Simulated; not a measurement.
# States layer by layer in Hf₂CO₂ MXene monolayer

The density of states of Hf₂CO₂ MXene monolayer, projected onto the atoms of each layer (PBE-D3(BJ), 18 × 18 k-points in the plane). Symbols along the top name the layers, the dashed line is the valence edge. The brightest or darkest 1 % of values share one colour.

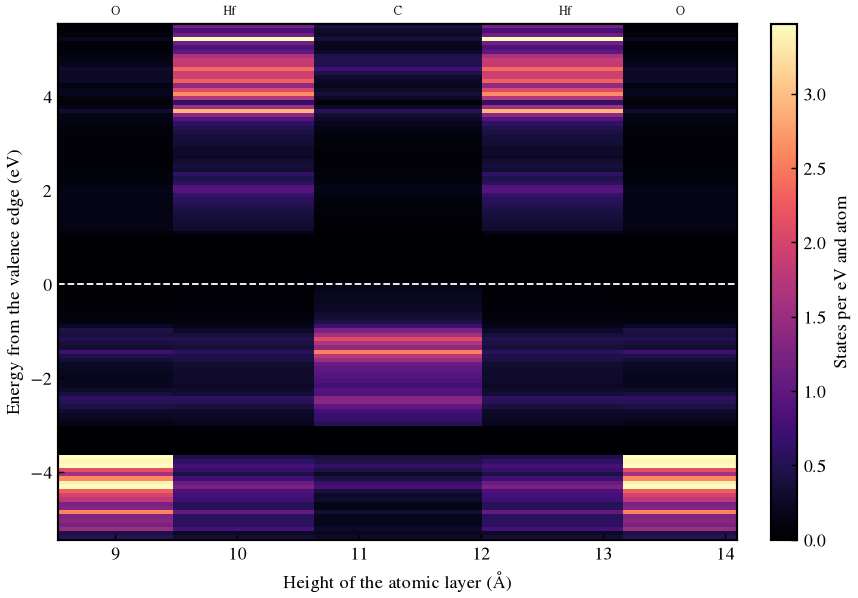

On this mesh of k-points the gap is 0.97 eV, and no layer has states in it. In the top 1 eV of the valence band the C layer at 11.3 Å has the most states per atom (0.37 per eV), in the lowest 1 eV of the conduction band the Hf layers at 9.9 and 12.7 Å (0.37). Spin–orbit coupling is left out. The sheet is a model: the run doesn't tell whether it can be made.

Values given without a source come from calculations.

Run time: 34 s on 2 threads of Arm Neoverse V2, shared host (SCF, bands and DOS, PBE-D3(BJ), Hf2CO2, 5 atoms, k-mesh 18×18×1, cutoff 420 eV).
